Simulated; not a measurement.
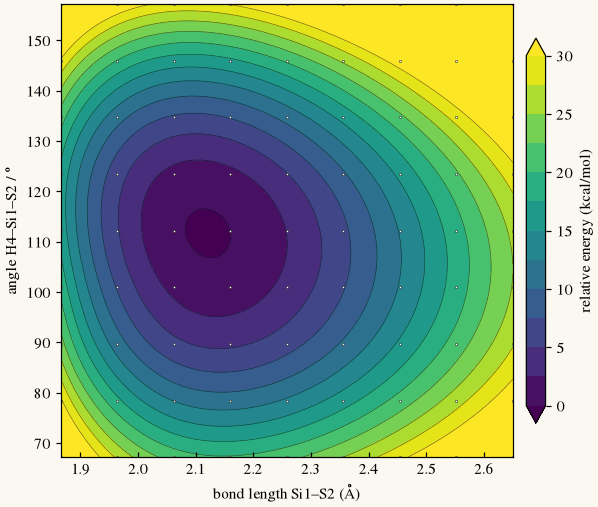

Energy landscape of H₃SSi, SMILES [SiH3][S], spin multiplicity 2. First axis: bond length Si1–S2. Second axis: angle H4–Si1–S2. Nothing is relaxed (all other coordinates rigid). Grid: 9 × 9 points. Energies are in kcal/mol, from the lowest grid point. Theory: UKS PBE0-D4/def2-TZVP.

The picture shows filled contours, dots at the grid points, one colour for all values above the top of the scale. Between grid points the surface is interpolated. 

Question: Summarise what can be read from the map.

Answer: The lowest grid point is at bond length Si1–S2 = 2.160 Å, angle H4–Si1–S2 = 112.2°. No other kind of well shows on this grid. The highest grid point, bond length Si1–S2 = 2.650 Å, angle H4–Si1–S2 = 157.2°, lies 58.0 kcal/mol above the lowest. Round the minimum the valley is somewhat tilted: raising bond length Si1–S2 shifts the best value of angle H4–Si1–S2 downwards (coupling k₁₂/√(k₁₁k₂₂) about 0.2).

Grid values (kcal/mol):

| angle H4–Si1–S2 ↓, bond length Si1–S2 → | 1.866 | 1.964 | 2.062 | 2.160 | 2.258 | 2.356 | 2.454 | 2.552 | 2.650 |
| --- | --- | --- | --- | --- | --- | --- | --- | --- | --- |
| 157.2 | 41.7 | 32.5 | 29.3 | 30.1 | 33.6 | 38.7 | 44.7 | 51.3 | 58.0 |
| 145.9 | 29.7 | 19.8 | 16.3 | 17.0 | 20.3 | 25.4 | 31.5 | 38.1 | 45.0 |
| 134.7 | 21.3 | 11.0 | 7.2 | 7.6 | 10.8 | 15.8 | 21.9 | 28.5 | 35.4 |
| 123.4 | 16.9 | 6.1 | 1.9 | 2.0 | 4.9 | 9.7 | 15.6 | 22.1 | 28.9 |
| 112.2 | 16.7 | 5.2 | 0.4 | 0.0 | 2.6 | 7.0 | 12.7 | 19.0 | 25.6 |
| 100.9 | 19.4 | 7.3 | 1.9 | 1.1 | 3.2 | 7.3 | 12.7 | 18.7 | 25.1 |
| 89.7 | 23.6 | 11.3 | 5.7 | 4.6 | 6.5 | 10.3 | 15.4 | 21.2 | 27.3 |
| 78.4 | 30.5 | 18.1 | 12.4 | 11.2 | 12.8 | 16.4 | 21.1 | 26.4 | 32.2 |
| 67.2 | 39.4 | 27.1 | 21.5 | 20.2 | 21.7 | 25.0 | 29.3 | 34.2 | 39.4 |

The whole map (81 points run) took 13 min on 1 thread of Arm Neoverse V1, with other jobs on the host.
